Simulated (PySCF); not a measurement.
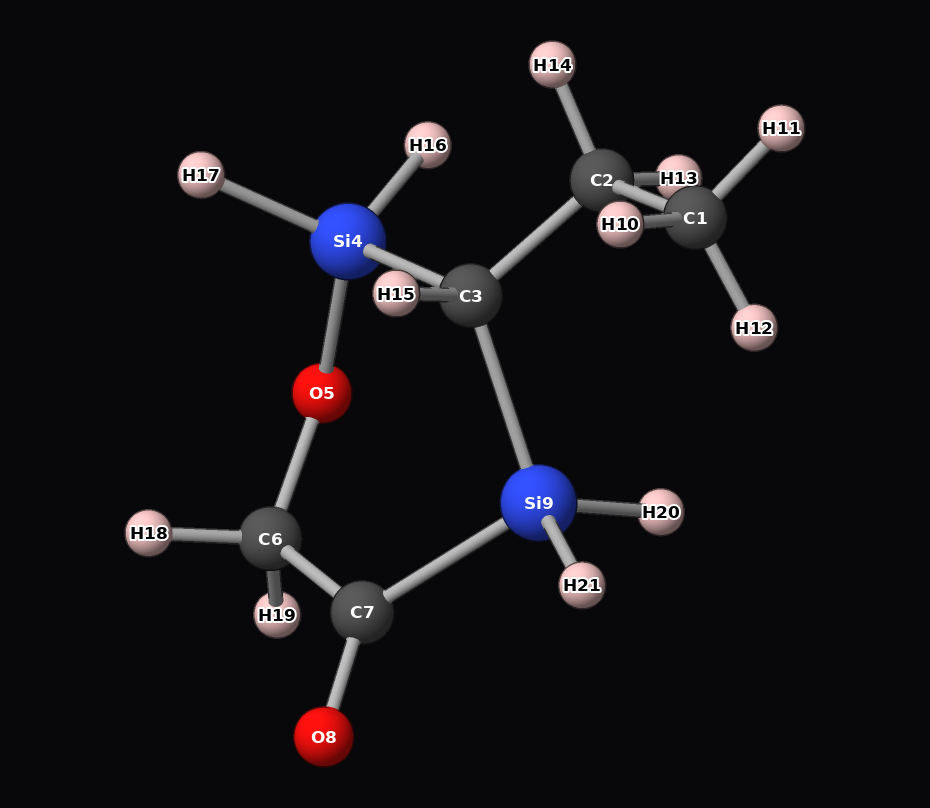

The questions are on Mulliken charges. The geometry was computed by an optimisation with GFN2-xTB. No frequency run is at hand to confirm it as a minimum. Properties computed with PBE0/pcSseg-1, gas phase (PySCF 2.14.0).

List the Mulliken charges.

```
atom  value (e)
  C1      −0.26
  C2      −0.23
  C3      −0.87
 Si4       0.90
  O5      −0.64
  C6       0.13
  C7      −0.08
  O8      −0.35
 Si9       0.64
 H10       0.11
 H11       0.12
 H12       0.12
 H13       0.13
 H14       0.13
 H15       0.17
 H16      −0.11
 H17      −0.11
 H18       0.13
 H19       0.15
 H20      −0.04
 H21      −0.05
```

Mulliken values depend strongly on the basis set and can even reverse the polarity of a bond. The geometry is semi-empirical. Around Si such bond lengths and angles can be off by a tenth of an ångström or more and by several degrees, and values that hang on the shape move with them.

Cost: the PBE0/pcSseg-1 NMR shielding run behind this (21 atoms in its input) took 97 s on one thread of Arm Neoverse N1, with a peak memory of 1.1 GiB. The host was shared, so the time is rough.
